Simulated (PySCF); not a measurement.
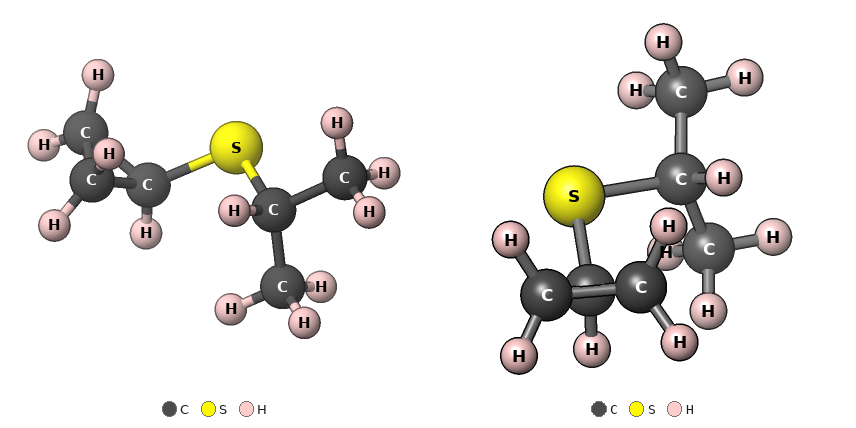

The same structure drawn twice, from different directions.

Identify the structure.

Formula C6H12S. SMILES: `CC(C)SC1CC1`. Independent rings (smallest set): 1 of 3 members. Among its groups: thioether. This geometry has C1 symmetry. Coordination, clear cases only: 3 C tetrahedral; 1 S bent.

The parts below concern this one geometry. Atoms keep their numbers from picture to picture. The computed structure is the end point of a PBE0-D3(BJ)/def2-SVP optimisation. No frequency run is at hand to confirm it as a minimum.

Shape

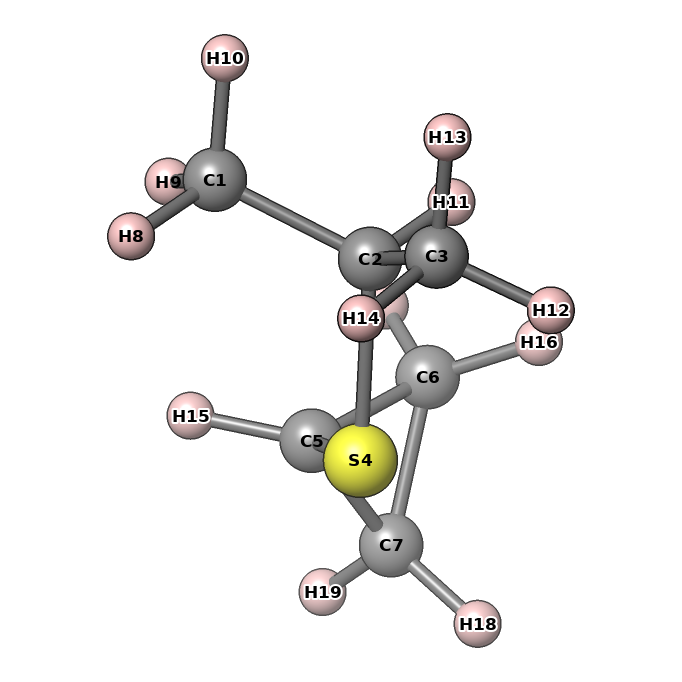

C5 lies behind S4. The molecule seen a little off the S4–C5 bond, S4 in front. Distant atoms are faded towards the background colour. No frequency run is at hand to confirm it as a minimum.

**What is the torsion angle C2–S4–C5–C6? The sign is positive where the front bond must turn clockwise to cover the back bond.**

70°, synclinal (gauche).

Electronic properties

No frequency run is at hand to confirm it as a minimum. Level of theory: PBE0/pcSseg-1 in cyclohexane (IEF-PCM) (PySCF 2.14.0).

What does the calculation give?

- dipole moment: 1.91 D
- HOMO energy (Kohn–Sham orbital): −6.36 eV
- LUMO energy (Kohn–Sham orbital): 1.08 eV
- HOMO–LUMO gap: 7.44 eV

Ring current

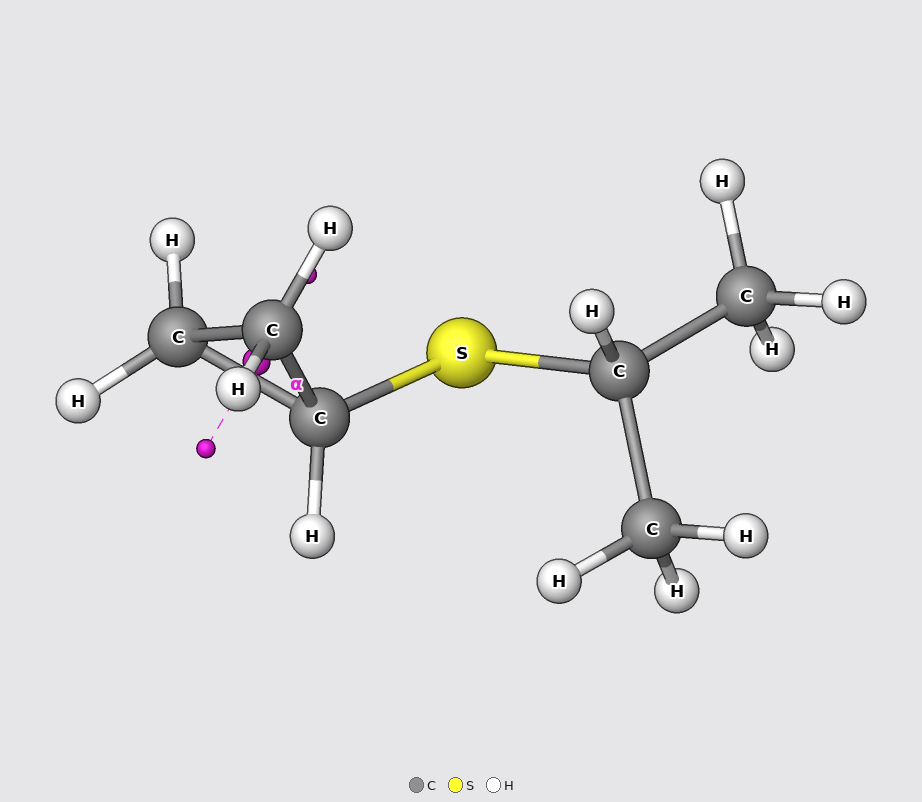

The small points mark where nucleus-independent chemical shifts (NICS) were computed: at the centre of each lettered ring and 1 Å above and below it. No frequency run is at hand to confirm it as a minimum. Method: GIAO PBE0/pcSseg-1 NMR shielding, non-relativistic, IEF-PCM cyclohexane (PySCF 2.14.0).

Give NICS(0), NICS(1) and the out-of-plane component NICS(1)zz for each ring (means of the two sides).

| ring | members | NICS(0) | NICS(1) | NICS(1)zz |
| --- | --- | --- | --- | --- |
| α | C3 | −43.8 | −8.6 | −22.3 |

Values in ppm.

Quadrupole coupling

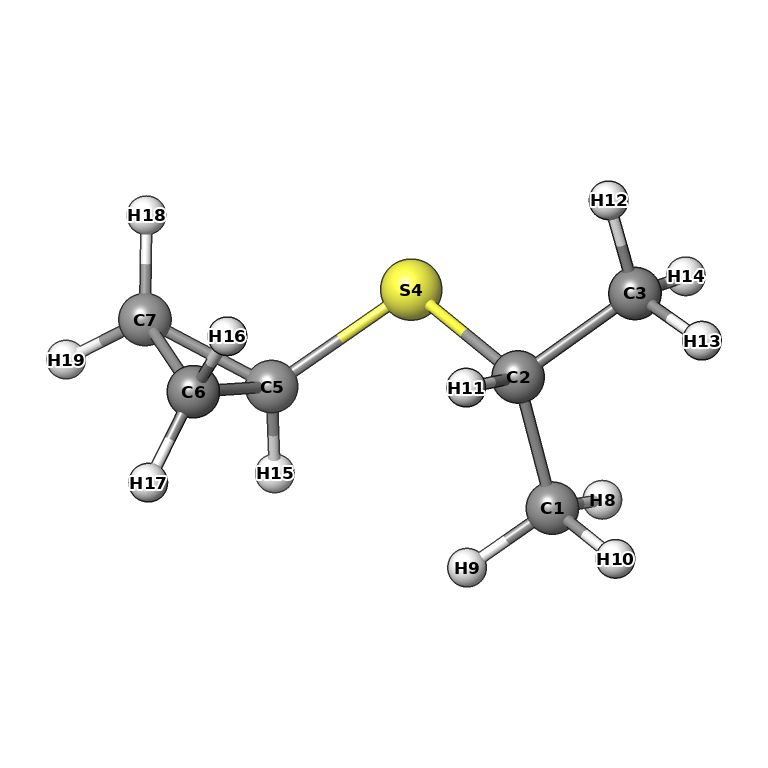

No frequency run is at hand to confirm it as a minimum. Electric field gradients from the ground-state density, PBE0/pcSseg-1 in cyclohexane (IEF-PCM) (PySCF 2.14.0), non-relativistic apart from any core potentials.

Give the largest field-gradient component, the quadrupole coupling constant and the asymmetry for 33S at S4 (Q = −67.81 mb), 2H at H8 (Q = 2.86 mb), 2H at H9 (Q = 2.86 mb).

```
atom  V_zz (a.u.)  e²qQ/h (MHz)     η
  S4       −2.926          46.6  0.62
  H8        0.290         0.195  0.03
  H9        0.293         0.197  0.03
```

Wall time of the runs with 19 atoms in the input: PBE0/pcSseg-1 NMR shielding, 46 s; PBE0-D3(BJ)/def2-SVP geometry optimisation, 1.8 min. They ran on one thread (processor not recorded). Each time covers all that its run computed.
